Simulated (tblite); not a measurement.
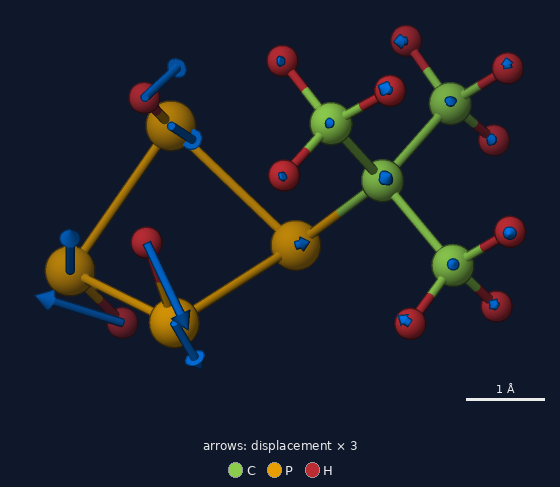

A relaxation of C₄H₁₂P₄. The starting structure is drawn; blue arrows show the displacements, magnified 3 times. The two geometries are superimposed by the best rigid fit.

Style: ball-and-stick. Shown from a free direction.

Method: GFN2-xTB geometry optimisation, gas phase in tblite 0.8.0. 

> What happened in the run?

Over 56 geometry steps the energy falls by 45.8 kJ/mol. The largest move after the best rigid fit is that of an H atom, 0.45 Å. Largest moves by element: H 0.45 Å, P 0.35 Å, C 0.08 Å. Some distances before and after: P–P 2.303 → 2.208 Å, P–P 2.270 → 2.224 Å, C–P 1.883 → 1.901 Å, C–C 1.542 → 1.528 Å. Among the angles between lasting bonds that change: P–P–P 82.8° → 92.2°, P–P–P 84.2° → 91.3°, P–P–H 96.6° → 89.8°.

Run time: the GFN2-xTB geometry optimisation behind this (20 atoms in its input) needed 0.49 s on one thread of Arm Neoverse V2, with a peak memory of 0.18 GiB. The host was shared with other jobs, which can slow a run.
